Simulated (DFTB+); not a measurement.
Run report: C4H6O, energy and gradient calculation

The run: energy and gradient calculation of C4H6O. Method and program: DFTB2, R-SCC (DFTB+ 25.1).

The geometry comes from this level: GFN2-xTB.

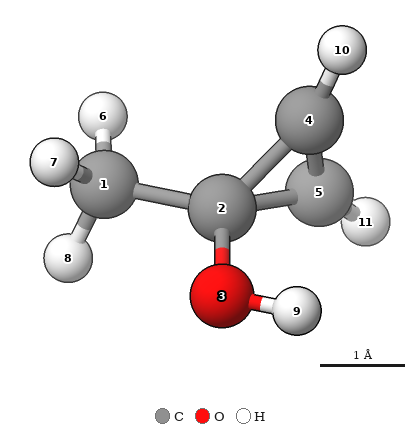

*The structure as given in the input (ball-and-stick view, seen at a tilt; atoms are numbered from 1 in the order of the input).*

Bond lengths as drawn: C–C 1.31 to 1.51 Å, C–H 1.06 to 1.09 Å, C–O 1.41 Å and H–O 0.96 Å.

**Key numbers**

- outcome: converged
- Mermin free energy: −12.325214 hartree
- basis functions: 26
- largest force: 1.110 eV/Å
- HOMO: −5.44 eV
- LUMO: −0.88 eV
- dipole moment: 1.25 D
- hardware: 1 thread of AMD EPYC (Zen 3), 32 GiB of memory available, shared host
- peak memory: 0.071 GiB

**Notes**

Settings chosen away from the usual ones: scf_conv.

**Input (dftb_in.hsd)**
```
Geometry = GenFormat {
  <<< "start.gen"
}

Hamiltonian = DFTB {
  SCC = Yes
  SlaterKosterFiles = Type2FileNames {
    Prefix = "slakos/"
    Separator = ""
    Suffix = ".spl"
    LowerCaseTypeName = Yes
  }
  MaxAngularMomentum {
    C = "p"
    O = "p"
    H = "s"
  }
  SCCTolerance = 1e-09
}

Analysis {
  PrintForces = Yes
}

Options {
  WriteResultsTag = Yes
}

ParserOptions {
  ParserVersion = 14
}
```

**File start.gen**
```
11 C
C O H
   1  1     -1.375240     -0.290970     -0.049600
   2  1      0.104180     -0.117410      0.202300
   3  2      0.468040     -0.840600      1.357240
   4  1      0.840410      1.127080     -0.166250
   5  1      1.088540      0.073060     -0.903960
   6  3     -1.674380      0.268690     -0.931220
   7  3     -1.938360      0.062710      0.811100
   8  3     -1.602410     -1.344350     -0.195950
   9  3      1.407710     -0.724190      1.529850
  10  3      1.045840      2.147600      0.052540
  11  3      1.635660     -0.361630     -1.706050
```

Command:
```bash
dftb+ > run.log
```

**Log**
```
|  DFTB+ development version (commit: a23bfb2)

Reading input file 'dftb_in.hsd'
Parser version: 14

--------------------------------------------------------------------------------
Reading SK-files:
./slakos/cc.spl
./slakos/co.spl
./slakos/ch.spl
./slakos/oo.spl
./slakos/oh.spl
./slakos/hh.spl
Done.

Processed input in HSD format written to 'dftb_pin.hsd'

Starting initialization...
--------------------------------------------------------------------------------
OpenMP threads:              1
Chosen random seed:          1204534395
Current stacksize:           unlimited
Mode:                        Static calculation
Self consistent charges:     Yes
SCC-tolerance:                 0.100000E-08
Max. scc iterations:                    100
Shell resolved Hubbard:      No
Spin polarisation:           No
Nr. of up electrons:            14.000000
Nr. of down electrons:          14.000000
Periodic boundaries:         No
Electronic solver:           Relatively robust
Mixer:                       Broyden mixer
Mixing parameter:                  0.200000
Nr. of chrg. vec. in memory:            100
Max. SCC-cycles:                        100
Electronic temperature:              0.100000E-07 H      0.272114E-06 eV
Initial charges:             Set automatically (system chrg:   0.000E+00)
Included shells:             C:  s, p
                             O:  s, p
                             H:  s
Extra options:
                             Mulliken analysis
                             Force calculation
Force type                   original

--------------------------------------------------------------------------------

***  Geometry step: 0

 iSCC Total electronic   Diff electronic      SCC error
    1   -0.12637434E+02    0.00000000E+00    0.64705650E+00
    2   -0.12644371E+02   -0.12637434E+02    0.45700340E+00
    3   -0.12650466E+02   -0.69371807E-02    0.40375024E-01
    4   -0.12650801E+02   -0.60945934E-02    0.97029537E-02
    5   -0.12650803E+02   -0.33540188E-03    0.40774019E-02
    6   -0.12650805E+02   -0.21428682E-05    0.69581578E-03
    7   -0.12650805E+02   -0.17038504E-05    0.26610418E-03
    8   -0.12650805E+02   -0.56140053E-08    0.42511623E-04
    9   -0.12650805E+02   -0.82598408E-08    0.18071044E-04
   10   -0.12650805E+02   -0.28200553E-09    0.18870744E-05
   11   -0.12650805E+02   -0.25716318E-10    0.29449351E-06
   12   -0.12650805E+02   -0.24158453E-12    0.10311129E-07
   13   -0.12650805E+02   -0.53290705E-14    0.84624467E-08
   14   -0.12650805E+02   -0.53290705E-14    0.12319035E-11

Total Energy:                      -12.3252139673 H         -335.3861 eV
Extrapolated to 0K:                -12.3252139673 H         -335.3861 eV
Total Mermin free energy:          -12.3252139673 H         -335.3861 eV
Force related energy:              -12.3252139673 H         -335.3861 eV

--------------------------------------------------------------------------------
--------------------------------------------------------------------------------
SCC                                    +       0.02 ( 84.2%)       0.03 ( 87.9%)
--------------------------------------------------------------------------------
Missing                                +       0.00 ( 15.8%)       0.00 ( 12.1%)
Total                                  =       0.02 (100.0%)       0.03 (100.0%)
--------------------------------------------------------------------------------
```

**File detailed.out**
```
Fermi distribution function

Calculation with static geometry

********************************************************************************
 iSCC Total electronic   Diff electronic      SCC error
   14   -0.12650805E+02   -0.53290705E-14    0.12319035E-11
********************************************************************************

 Total charge:    -0.00000000

 Atomic gross charges (e)
 Atom           Charge
    1      -0.21439129
    2       0.26911604
    3      -0.44445760
    4      -0.17756870
    5      -0.17737051
    6       0.06026823
    7       0.06914699
    8       0.06905726
    9       0.28961837
   10       0.12820868
   11       0.12837252

Nr. of electrons (up):     28.00000000
Atom populations (up)
 Atom       Population
    1       4.21439129
    2       3.73088396
    3       6.44445760
    4       4.17756870
    5       4.17737051
    6       0.93973177
    7       0.93085301
    8       0.93094274
    9       0.71038163
   10       0.87179132
   11       0.87162748

l-shell populations (up)
 Atom Sh.   l       Population
    1   1   0       1.25602164
    1   2   1       2.95836965
    2   1   0       1.09727950
    2   2   1       2.63360446
    3   1   0       1.72135090
    3   2   1       4.72310670
    4   1   0       1.23614662
    4   2   1       2.94142208
    5   1   0       1.23633241
    5   2   1       2.94103810
    6   1   0       0.93973177
    7   1   0       0.93085301
    8   1   0       0.93094274
    9   1   0       0.71038163
   10   1   0       0.87179132
   11   1   0       0.87162748

Orbital populations (up)
 Atom Sh.   l   m       Population  Label
    1   1   0   0       1.25602164  s
    1   2   1  -1       0.98887644  p_y
    1   2   1   0       0.98486741  p_z
    1   2   1   1       0.98462579  p_x
    2   1   0   0       1.09727950  s
    2   2   1  -1       0.95542814  p_y
    2   2   1   0       0.83759572  p_z
    2   2   1   1       0.84058060  p_x
    3   1   0   0       1.72135090  s
    3   2   1  -1       1.79651600  p_y
    3   2   1   0       1.52527855  p_z
    3   2   1   1       1.40131214  p_x
    4   1   0   0       1.23614662  s
    4   2   1  -1       0.85107471  p_y
    4   2   1   0       1.04846652  p_z
    4   2   1   1       1.04188085  p_x
    5   1   0   0       1.23633241  s
    5   2   1  -1       1.06765191  p_y
    5   2   1   0       0.89650427  p_z
    5   2   1   1       0.97688192  p_x
    6   1   0   0       0.93973177  s
    7   1   0   0       0.93085301  s
    8   1   0   0       0.93094274  s
    9   1   0   0       0.71038163  s
   10   1   0   0       0.87179132  s
   11   1   0   0       0.87162748  s

Fermi level:                        -0.1160210580 H           -3.1571 eV
Band energy:                       -11.7551902414 H         -319.8750 eV
TS:                                  0.0000000000 H            0.0000 eV
Band free energy (E-TS):           -11.7551902414 H         -319.8750 eV
Extrapolated E(0K):                -11.7551902414 H         -319.8750 eV
Input / Output electrons (q):     28.0000000000     28.0000000000

Energy H0:                         -12.6706751056 H         -344.7866 eV
Energy SCC:                          0.0198701337 H            0.5407 eV
Total Electronic energy:           -12.6508049719 H         -344.2459 eV
Repulsive energy:                    0.3255910046 H            8.8598 eV
Total energy:                      -12.3252139673 H         -335.3861 eV
Extrapolated to 0:                 -12.3252139673 H         -335.3861 eV
Total Mermin free energy:          -12.3252139673 H         -335.3861 eV
Force related energy:              -12.3252139673 H         -335.3861 eV

Non-constrained calculation

SCC converged

Total Forces
    1      0.012456607487      0.003706739599     -0.000762232071
    2     -0.015039536204      0.001935058778     -0.008275100594
    3     -0.007367858428     -0.010211286745      0.011811193079
    4     -0.010439435383      0.008129532568      0.016965232324
    5     -0.003802982441     -0.020894423123     -0.003224225425
    6     -0.004102626879      0.002404255566     -0.004796550964
    7     -0.005066277299      0.001954732430      0.003967843939
    8     -0.003259986577     -0.005832820582     -0.001510757326
    9      0.016452875275      0.002845875700      0.001759798325
   10      0.007181330276      0.020337277426      0.000649834609
   11      0.012987890174     -0.004374941616     -0.016585035896

Maximal derivative component:        0.208944E-01 au

Dipole moment:    0.33770006    0.26111137   -0.24769363 au
Dipole moment:    0.85834800    0.66367895   -0.62957446 Debye
```

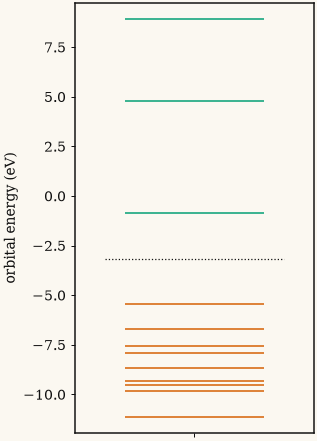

*Orbital energies near the frontier; the dotted line parts filled from empty levels, and levels within 0.02 eV of each other stand side by side.*

Highest filled −5.44 eV, lowest empty −0.88 eV, 4.56 eV apart.

The DFTB+ run behind this (11 atoms in its input) took 0.16 s on one thread of AMD EPYC 7R43 (Zen 3). The machine was shared, so the time is rough.
